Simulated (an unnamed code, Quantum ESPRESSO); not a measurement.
# puckered GeS, 1 layer: the energy at a withheld member of a series

How the rows were computed: Quantum ESPRESSO 7.5, PBE, GBRV ultrasoft. Cell and atoms are first relaxed; each strained cell is then held, the other axis too, and the atoms relax in it. A periodic run with 15 Å of vacuum in the starting cell gives the vacuum levels, and bands follow along a path. The series steps strain along the first axis. Energies count from the lowest.

```tsv
strain along the first axis	energy (eV)
-4 %	0.0132
-3 %	0.0074
-2 %	0.0034
-1 %	0.0010
0 %	0.0000
1 %	0.0004
2 %	0.0019
3 %	0.0044
```

To predict: What is the energy at 4 %?

**Fit.** The rows at 2 % and 3 % give a slope of (0.0044 − (0.0019))/(3 − (2)) = 0.0025, so a straight line gives 0.0069 eV. A parabola through these and the row at 1 % gives 0.0079 eV.

**Check.** 0.0080 eV. The line misses by −0.0011 and the parabola by −0.0001 eV. The parabola does better.

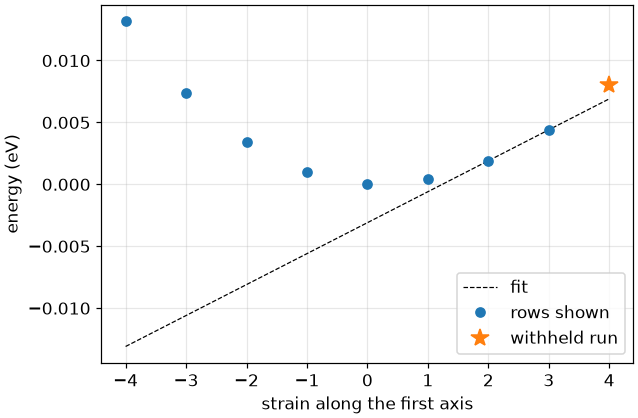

The rows shown, the fit and the withheld run.

**Limits.** Semilocal gaps are too small; the 1×1 cell can't ripple over many cells under compression as a free sheet would. No spin-orbit coupling.

Wall times in the study that this comes from, which may hold more runs than are used here (PBE, GeS, 4 atoms), all on 4 MPI ranks of Arm Neoverse V1, shared host:

| program | run | k-mesh | cutoff | runs | wall time |
| --- | --- | --- | --- | --- | --- |
| Quantum ESPRESSO's pw.x | relaxation of atoms | 8×8×1 | 50 Ry | 9 | 51 s to 7.8 min each |
| Quantum ESPRESSO's pw.x | SCF | 8×8×1 | 40 Ry | 9 | 33 to 40 s each |
| Quantum ESPRESSO's pp.x | post-processing | – | – | 9 | 1.1 s each |
| Quantum ESPRESSO's pw.x | bands at fixed density | – | 40 Ry | 9 | 39 to 42 s each |

Each time is that of one step. Some steps read the files of earlier runs, which need not all be listed here.

[Logs are printed without paths, hosts, clocks, repeated set-up lines and the standing remarks that a program may print on its own settings, such as how far it seeks lower states.]
